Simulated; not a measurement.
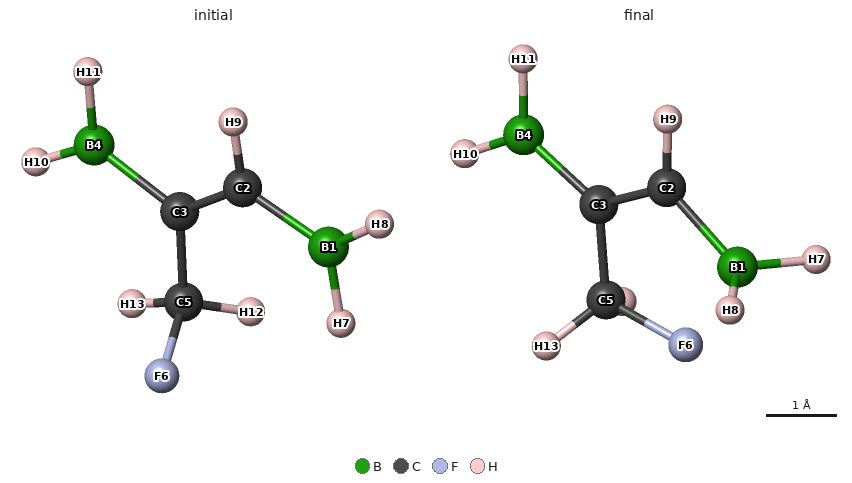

The structure of C3H7B2F (coarse preliminary run) before (left) and after (right) a relaxation, at one scale.

A ball-and-stick model, seen at a tilt.

The start comes from a force field.

All numbers below come from RKS PBE-D4/def2-SVP.

Input file:
```yaml
crystal:
  periodic: [false, false, false]
  atoms:
    - {symbol: B, position_ang: [-1.325700, -0.411300, -1.612300]}
    - {symbol: C, position_ang: [-0.943400, -0.603600, -0.129400]}
    - {symbol: C, position_ang: [0.138400, -0.083300, 0.427700]}
    - {symbol: B, position_ang: [0.525900, -0.371700, 1.960500]}
    - {symbol: C, position_ang: [1.141000, 0.792700, -0.327200]}
    - {symbol: F, position_ang: [0.552100, 2.042000, -0.564900]}
    - {symbol: H, position_ang: [-0.717400, 0.316400, -2.351300]}
    - {symbol: H, position_ang: [-2.328700, -0.847500, -2.031700]}
    - {symbol: H, position_ang: [-1.604500, -1.208300, 0.500800]}
    - {symbol: H, position_ang: [1.405800, 0.072700, 2.521000]}
    - {symbol: H, position_ang: [-0.296800, -1.057900, 2.613800]}
    - {symbol: H, position_ang: [1.453400, 0.330900, -1.250800]}
    - {symbol: H, position_ang: [2.020400, 0.994100, 0.258500]}
basis:
  gaussian: {orbitals: def2-SVP}
hamiltonian: {xc: pbe, dispersion: d4}
relax: {f_tol: 0.03, max_steps: 200}
```

Launched with:
```bash
dft run in.yaml --threads 4 --pin off --events-out ev --progress --plain --max-ram 10444MiB
```

Q: Describe what moved and what it gained.

A: The atom that moves furthest after the best rigid fit is H8 (1.65 Å). Largest moves by element: H 1.65 Å, F 1.48 Å, B 0.39 Å, C 0.16 Å. Among the contacts that change: B1–F6 3.262 → 1.783 Å, B4–H10 1.134 → 1.220 Å, C3–B4 1.607 → 1.532 Å, C5–F6 1.401 → 1.468 Å. Bond angles that change, for instance: C2–C3–C5 123.6° → 112.5°, B4–C3–C5 114.5° → 123.1°, B1–C2–C3 123.9° → 117.4°. Among other motions, groups turn about C3–C5 by about 70°. Over 20 geometry steps the energy falls by 102.3 kJ/mol. Largest force component: 3.4 eV/Å at the start, 0.0058 eV/Å at the end. Cost: 29 s on 4 threads of Arm Neoverse V1 (shared host).
